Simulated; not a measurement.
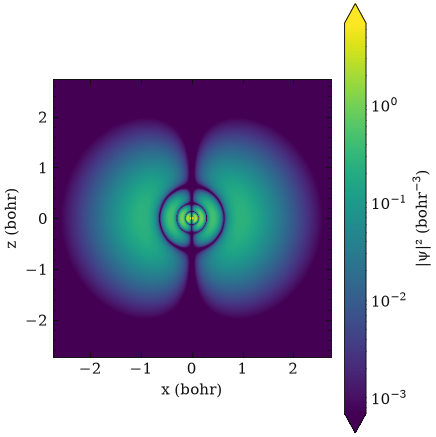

**Figure 1.** The 6p(x) orbital of down spin. In the xz plane through the nucleus, the colour gives |ψ|² on a logarithmic scale. The radial function comes from the spherical calculation and is multiplied by a real spherical harmonic; the overall sign is chosen so that the largest lobe of P(r) is positive; at the scalar-relativistic level it is the large component. It has the nodal plane yz and 4 radial nodes, at r = 0.0465, 0.132, 0.295 and 0.637 bohr; only the outer 3 can be made out at this scale. The outermost maximum of P² lies at 1.11 bohr, ⟨r⟩ = 1.23 bohr, 90 % of the charge lies within 1.76 bohr, and the eigenvalue is −52.7 eV, with 3 electrons in the shell for this spin.

Atomic calculation, with input and output: Ds

- system: atomic darmstadtium (Ds) in the configuration [Rn] 5f14 6d9 7s1 (high spin).
- method: scalar-relativistic Kohn-Sham, exchange-only r2SCAN, spin-polarised, spherical densities, finite nucleus (the in-house radial solver)

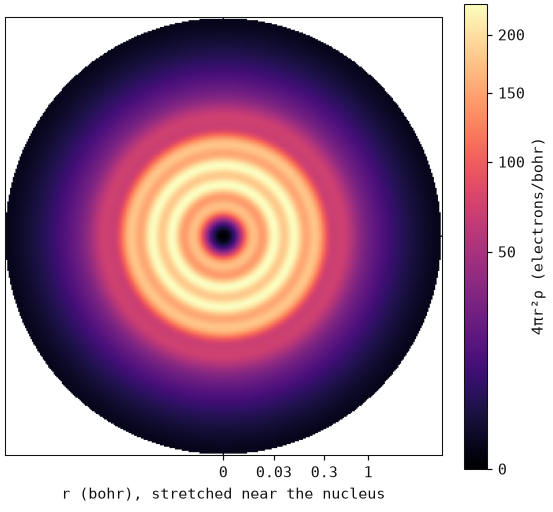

**Figure 2.** The radial density 4πr²ρ as a disc about the nucleus, with the radius drawn as r to the power 0.3. There are 5 maxima, at r = 0.00556, 0.0321, 0.0929, 0.219 and 0.507 bohr, parted by minima at 0.0127, 0.0570, 0.159 and 0.418 bohr, inside which lie 1.8, 10.6, 30.3 and 62.7 electrons. The outermost maximum rises little above the minimum before it. The configuration has 7 principal shells, so not every shell has a maximum of its own.

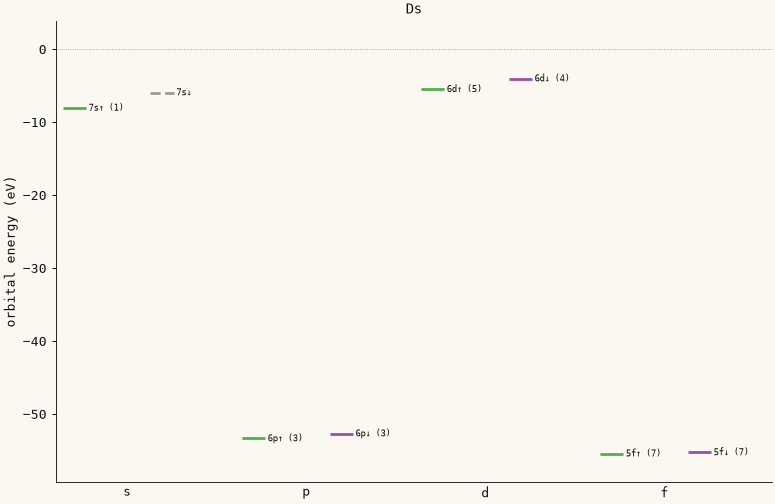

**Figure 3.** The outer levels are drawn by angular momentum (occupations in brackets, up spins at the left of each column and down spins at the right, empty levels dashed). The highest occupied level is 6d down at −4.01 eV. The highest 5 occupied levels, from the top down, are 6d down (−4.01 eV), 6d up (−5.47 eV), 7s up (−8.03 eV), 6p down (−52.7 eV), 6p up (−53.3 eV). The lowest empty level drawn is 7s down at −5.97 eV, below the highest occupied one, so this filling isn't the aufbau one. The largest exchange splitting (down less up) among the shells drawn in both spins is that of 7s, 2.06 eV. The order isn't aufbau: the empty 7s down level lies under the highest occupied one.

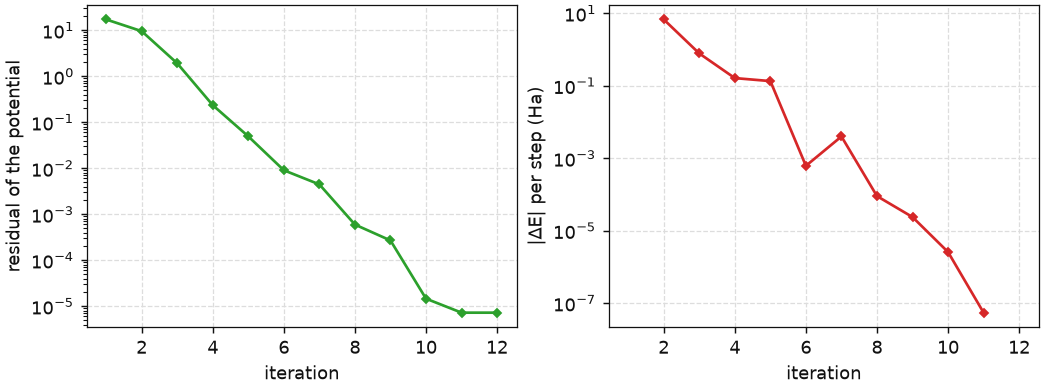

**Figure 4.** Convergence: residual of the potential and change of the energy from step to step (the smallest changes aren't drawn) against the iteration. The residual falls almost steadily, with no more than small rises or pauses. It goes from 17 to 7.2×10⁻⁶ in 12 steps.

These pictures come from the run below.

The input:
```
Z 110
configuration [Rn] 5f14 6d9 7s1 7p0 6f0
relativity scalar-relativistic
functional r2scan,
spin polarised
nucleus finite rms 6.0522 fm
c 137.035999084
```

Energies in input and log are in hartree, lengths in bohr (the nuclear radius in fm).

The run was one of a batch that the task file lists, launched with:
```bash
python <driver script> task.json out
```

Log:
```
1s      1   1.0000       -6728.89344326
2s      1   1.0000       -1359.00349004
2p      1   3.0000       -1034.30354724
3s      1   1.0000        -362.85396878
3p      1   3.0000        -275.78523314
3d      1   5.0000        -220.66550836
4s      1   1.0000        -102.67055126
4p      1   3.0000         -74.41634212
4d      1   5.0000         -53.33062543
4f      1   7.0000         -33.47944914
5s      1   1.0000         -25.93952544
5p      1   3.0000         -16.67578084
5d      1   5.0000          -9.05482718
5f      1   7.0000          -2.03614076
6s      1   1.0000          -4.36713136
6p      1   3.0000          -1.95994222
6d      1   5.0000          -0.20091854
7s      1   1.0000          -0.29516905
7p      1   0.0000          -0.00873939
6f      1   0.0000           0.00027075
1s      2   1.0000       -6728.89294365
2s      2   1.0000       -1359.00181808
2p      2   3.0000       -1034.30205036
3s      2   1.0000        -362.85342962
3p      2   3.0000        -275.78467383
3d      2   5.0000        -220.66436624
4s      2   1.0000        -102.66890901
4p      2   3.0000         -74.41494622
4d      2   5.0000         -53.32889834
4f      2   7.0000         -33.47775386
5s      2   1.0000         -25.93571454
5p      2   3.0000         -16.67238153
5d      2   5.0000          -9.05118231
5f      2   7.0000          -2.02992208
6s      2   1.0000          -4.35649756
6p      2   3.0000          -1.93519280
6d      2   4.0000          -0.14732277
7s      2   0.0000          -0.21952084
7p      2   0.0000           0.00011100
6f      2   0.0000           0.00027062
Etot -44672.78184956305
Ekin 58218.95711634657
Encl -118262.75087233039
Eh 16022.476844860212
Exc -651.4649384394415
err 7.23820548559663e-06
it 12
```

Orbitals:

```csv
orbital,occupation,energy (eV),⟨r⟩ (bohr),outer maximum (bohr)
1s up,1,−183102.5,0.01016,0.00553
1s down,1,−183102.5,0.01016,0.00553
2s up,1,−36980.4,0.04261,0.0355
2s down,1,−36980.3,0.04261,0.0355
2p up,3,−28144.8,0.04255,0.0326
2p down,3,−28144.8,0.04255,0.0326
3s up,1,−9873.8,0.1110,0.103
3s down,1,−9873.7,0.1110,0.103
3p up,3,−7504.5,0.1201,0.110
3p down,3,−7504.5,0.1201,0.110
3d up,5,−6004.6,0.1108,0.0916
3d down,5,−6004.6,0.1108,0.0916
4s up,1,−2793.8,0.2370,0.227
4s down,1,−2793.8,0.2370,0.227
4p up,3,−2025.0,0.2643,0.253
4p down,3,−2024.9,0.2643,0.253
4d up,5,−1451.2,0.2731,0.256
4d down,5,−1451.2,0.2731,0.256
4f up,7,−911.022,0.2602,0.216
4f down,7,−910.976,0.2601,0.216
5s up,1,−705.850,0.4718,0.456
5s down,1,−705.747,0.4718,0.456
5p up,3,−453.771,0.5427,0.519
5p down,3,−453.679,0.5427,0.519
5d up,5,−246.394,0.6139,0.571
5d down,5,−246.295,0.6138,0.571
6s up,1,−118.836,0.9811,0.914
6s down,1,−118.546,0.9795,0.914
5f up,7,−55.406,0.7523,0.639
5f down,7,−55.237,0.7512,0.638
6p up,3,−53.333,1.239,1.11
6p down,3,−52.659,1.231,1.11
7s up,1,−8.032,2.635,2.23
7s down,0,−5.973,2.729,2.24
6d up,5,−5.467,1.946,1.50
6d down,4,−4.009,1.941,1.48
```

Slater integrals of the outer shells (hartree):

| integral | value |
| --- | --- |
| F0(6d,6d) | 0.4680 |
| F2(6d,6d) | 0.2412 |
| F4(6d,6d) | 0.1588 |
| F0(6d,7s) | 0.3849 |
| G2(6d,7s) | 0.1402 |
| F0(6d,6p) | 0.5549 |
| F2(6d,6p) | 0.2603 |
| G1(6d,6p) | 0.2865 |

Results in brief:

- outcome: converged
- total energy: −44672.7818 hartree
- kinetic energy: 58218.9571 hartree
- electron–nucleus energy: −118262.7509 hartree
- Hartree energy: 16022.4768 hartree
- exchange–correlation energy: −651.464938 hartree
- radius at density 0.001 e/bohr³: 4.44 bohr
- SCF iterations: 12
- hardware: 1 CPU thread, shared host

Run time: the run behind this took 0.44 s of wall time on one thread (processor not recorded).
